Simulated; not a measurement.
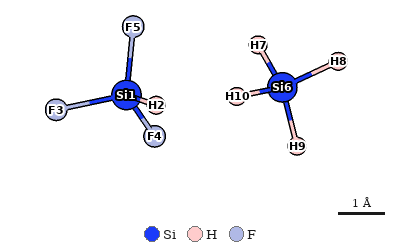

Starting structure of Si$_{2}$H$_{5}$F$_{3}$. Style: ball-and-stick. Shown at a tilt.

The run was meant to prepare an end point of a later path (reaction) calculation, from a guessed geometry; whether the relaxed structure still is that end point isn't judged here.

The calculation used RHF/6-31G* in the program.

Input file:
```yaml
crystal:
  periodic: [false, false, false]
  atoms:
    - { symbol: Si, position_ang: [0.382206, -0.057135, -0.102579] }
    - { symbol: H, position_ang: [0.49628, 0.005805, 1.341801] }
    - { symbol: F, position_ang: [1.772812, 0.151458, -0.806953] }
    - { symbol: F, position_ang: [-0.586829, 1.05214, -0.654556] }
    - { symbol: F, position_ang: [-0.172205, -1.453013, -0.557314] }
    - { symbol: Si, position_ang: [-2.756153, 0.06336, 1.302853] }
    - { symbol: H, position_ang: [-2.936998, -0.730258, 0.07477] }
    - { symbol: H, position_ang: [-3.574749, -0.514341, 2.392262] }
    - { symbol: H, position_ang: [-3.172149, 1.454059, 1.059386] }
    - { symbol: H, position_ang: [-1.348915, 0.027926, 1.70783] }
basis:
  gaussian: { orbitals: "6-31G*" }
hamiltonian:
  xc: hf
relax:
  f_tol: 0.03
  max_steps: 50
```

Launched with:
```bash
dft run input.yaml --threads 1 --pin off --max-ram 2048MiB --backend cpu --events-out ev --progress --plain --runs-dir out
```

**Where does the relaxation end?**

H2 moves most after the best rigid fit: 1.01 Å. Largest moves by element: H 1.01 Å, F 0.60 Å, Si 0.54 Å. Some distances before and after: Si1–Si6 3.441 → 4.496 Å, Si6–H10 1.465 → 1.477 Å, Si6–H8 1.480 → 1.475 Å, Si1–F3 1.573 → 1.569 Å. After 12 geometry steps the energy has fallen by 0.368 eV. Largest force component: 0.75 eV/Å at the start, 0.0023 eV/Å at the end. The forces were under the threshold at step 9 (counted from 0), but the run went on from there.

Step by step:

```csv
step,"E − E(0), eV","largest force component, eV/Å"
0,0.0000,0.7492
1,-0.2118,0.2598
2,-0.3197,0.3852
3,-0.3523,0.1407
4,-0.3621,0.1368
5,-0.3634,0.2451
6,-0.3651,0.0876
7,-0.3659,0.1388
8,-0.3667,0.0496
9,-0.3674,0.0192
10,-0.3675,0.0625
11,-0.3678,0.0322
12,-0.3681,0.0023
```

The structure at the end:

```xyz
10

Si    0.8956   -0.0537   -0.2628
H     1.4528    0.1726    1.0545
F     1.9670    0.2180   -1.3761
F    -0.3253    0.8987   -0.5269
F     0.3971   -1.5324   -0.4193
Si   -3.2584    0.0608    1.4533
H    -3.4116   -0.6146    0.1526
H    -4.2955   -0.4211    2.3855
H    -3.3905    1.5189    1.2808
H    -1.9279   -0.2472    2.0159
```

The end point in the same view:

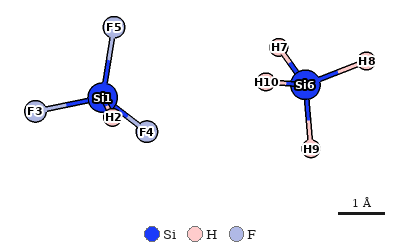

Limits of the set-up: Hartree-Fock leaves out electron correlation.

The run behind this (10 atoms in its input) took 43 s on one thread of Arm Neoverse N1, with a peak memory of 0.17 GiB. The host was shared, so the time is rough. The program was a development build.
